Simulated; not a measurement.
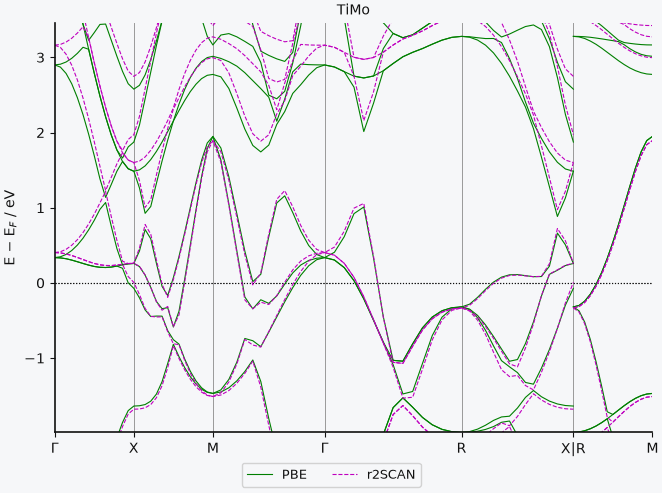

Band structures of TiMo, space group Pm-3m, 2 atoms in the cell, by two methods on the same cell. Each is counted from its own Fermi level.

Question: What changes from one method to the other?

Answer: Both give a metal. The 5 bands that come within 1 eV of the Fermi level differ by 0.08 eV on average and by 0.27 eV at most (at R).

Settings. PBE: DFT PBE, scalar-relativistic, plane waves, PAW, no spin polarisation, 18×18×18 k mesh, 420 eV cutoff. r2SCAN: DFT r2SCAN, scalar-relativistic, plane waves, PAW, no spin polarisation, 18×18×18 k mesh, 500 eV cutoff, Gaussian smearing of 0.1 eV.

The structure is an invented one, so it need not be a known or stable phase.

Time and hardware: of two timed runs behind this (inputs of 2 atoms), the shorter needed 26 s of wall time and the longer 35 s, on one thread of Intel Xeon at 2.7 GHz. The hosts were shared with other jobs. The program was a development build.
